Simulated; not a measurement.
# Counting the atoms in a cell of SiC

SiC in the cubic space group F4̄3m, a = 4.357 Å. This is the relaxed structure, by r²SCAN.

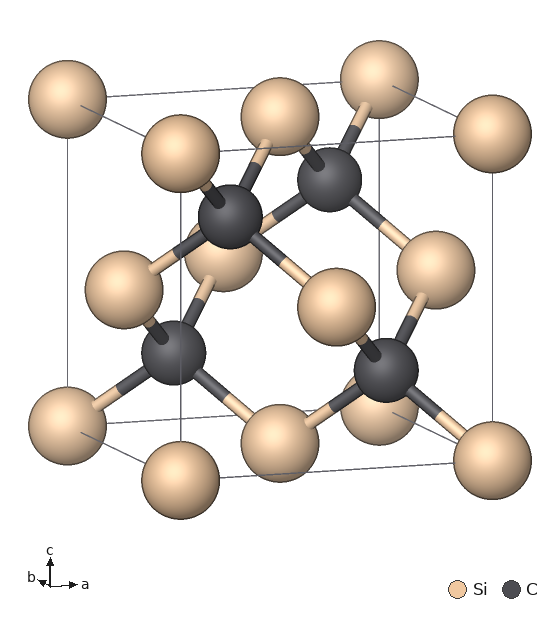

An atom on a face belongs half to this cell, one on an edge a quarter and one at a corner an eighth, since the neighbouring cells share it. That gives:

```
element        place  drawn  share of each  atoms
     Si  at a corner      8            1/8      1
     Si    on a face      6            1/2      3
      C       inside      4              1      4
```

So the cell holds 4 Si and 4 C, which is four formula units of SiC.

Its volume is 82.69 Å³ and the atoms in it weigh 160.38 u, so the density is 160.38 × 1.6605 / 82.69 = 3.22 g/cm³.

The run (cell relaxation, r2SCAN, SiC, 2 atoms, k-mesh 11×11×11, cutoff 500 eV) took 2.7 s on 1 × NVIDIA GB200 with 12 threads of Arm Neoverse V2, shared host.
